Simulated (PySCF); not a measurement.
## Electronic structure of C₃H₁₂N₂Si₂ in real space

```yaml
atoms:
  - { symbol: C, position_ang: [-2.1661, -0.7942, -1.1054] }
  - { symbol: C, position_ang: [-1.2227, 0.4075, -1.0355] }
  - { symbol: N, position_ang: [-0.3355, 0.3503, 0.0877] }
  - { symbol: Si, position_ang: [-0.5969, 0.7444, 1.7642] }
  - { symbol: N, position_ang: [0.9792, 0.0414, 1.9625] }
  - { symbol: Si, position_ang: [1.1707, -0.5050, 0.3184] }
  - { symbol: C, position_ang: [2.6483, 0.1861, -0.6357] }
  - { symbol: H, position_ang: [-2.7732, -0.8368, -0.2047] }
  - { symbol: H, position_ang: [-1.5875, -1.7118, -1.1742] }
  - { symbol: H, position_ang: [-2.8191, -0.7202, -1.9719] }
  - { symbol: H, position_ang: [-0.6288, 0.4504, -1.9554] }
  - { symbol: H, position_ang: [-1.8167, 1.3269, -0.9729] }
  - { symbol: H, position_ang: [-0.6717, 2.1829, 2.0061] }
  - { symbol: H, position_ang: [-1.6621, 0.0040, 2.4406] }
  - { symbol: H, position_ang: [1.5314, -0.1171, 2.7834] }
  - { symbol: H, position_ang: [1.0772, -1.9656, 0.1846] }
  - { symbol: H, position_ang: [2.7049, 1.2669, -0.5582] }
  - { symbol: H, position_ang: [3.5756, -0.2274, -0.2537] }
  - { symbol: H, position_ang: [2.5833, -0.0733, -1.6872] }
```

Geometry: GFN2-xTB.

Computed with PBE0/pcSseg-1, SCF density, gas phase, non-relativistic (PySCF).

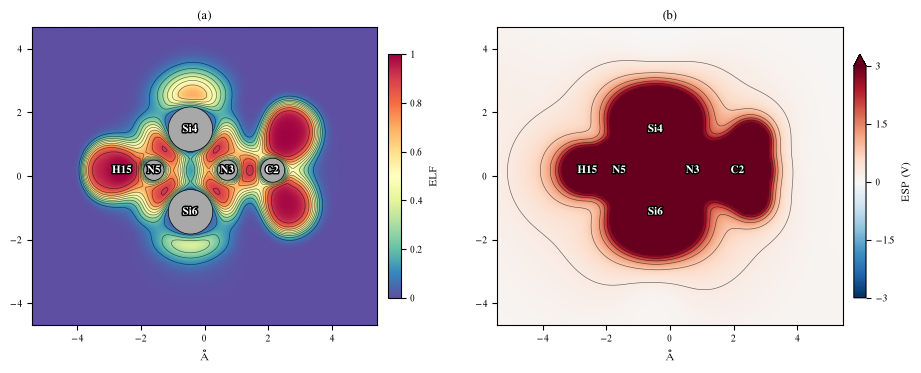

Figure 1. (a) electron localisation function; (b) molecular electrostatic potential on the plane of atoms N3, Si6 and N5. Grey discs cover the atomic cores in the ELF map.

Read the bonding off the picture.

The section cuts through C, N, Si and H sites.
C–N (1.43 Å): the ELF peaks at about 0.90 between the atoms, as expected for a covalent bond.
Si–N (1.74 Å): the ELF peaks at about 0.90 between the atoms; a shared but strongly polarised pair.
N–H (1.00 Å): the ELF climbs to about 1 towards the hydrogen, as it does in any bond to H; an ordinary covalent bond to hydrogen.
The potential has no marked negative region in this plane.

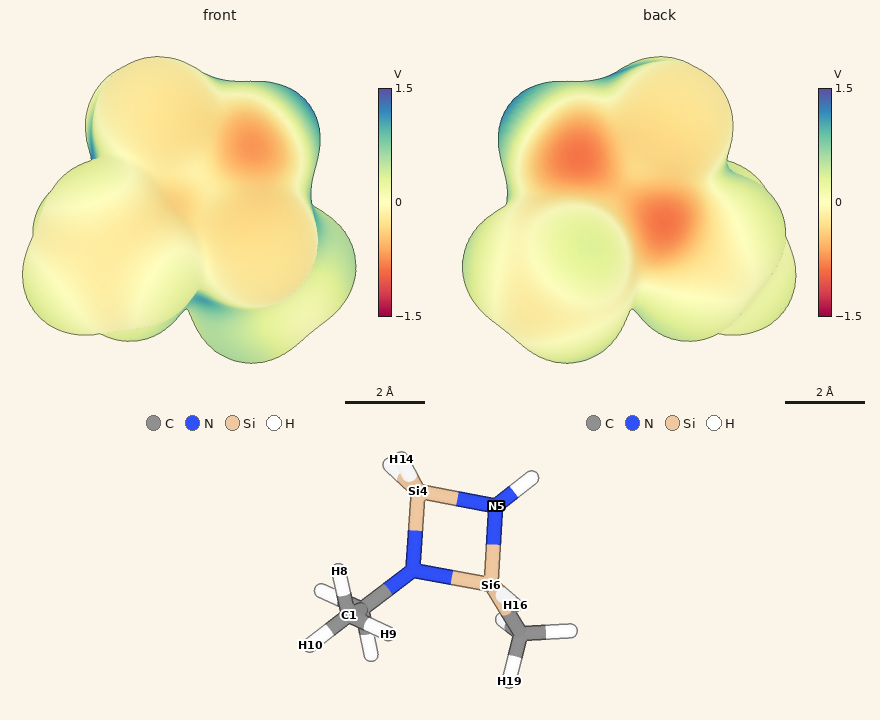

Figure 2. The molecular electrostatic potential painted on the density surface at 0.001 e/bohr³, seen from the front and from behind; red is negative and blue positive. The bare structure is drawn below in the same view.

Describe the electrostatic potential map.

The most negative region (about −0.8 V) lies over N3 and N5, the most positive (about +1.1 V) over Si4 and H15.

Timing: the PBE0/pcSseg-1 NMR shielding run behind this (19 atoms in its input) needed 63 s (wall time) on one thread of Arm Neoverse N1, with a peak memory of 0.86 GiB. The host was shared with other jobs, which can slow a run.
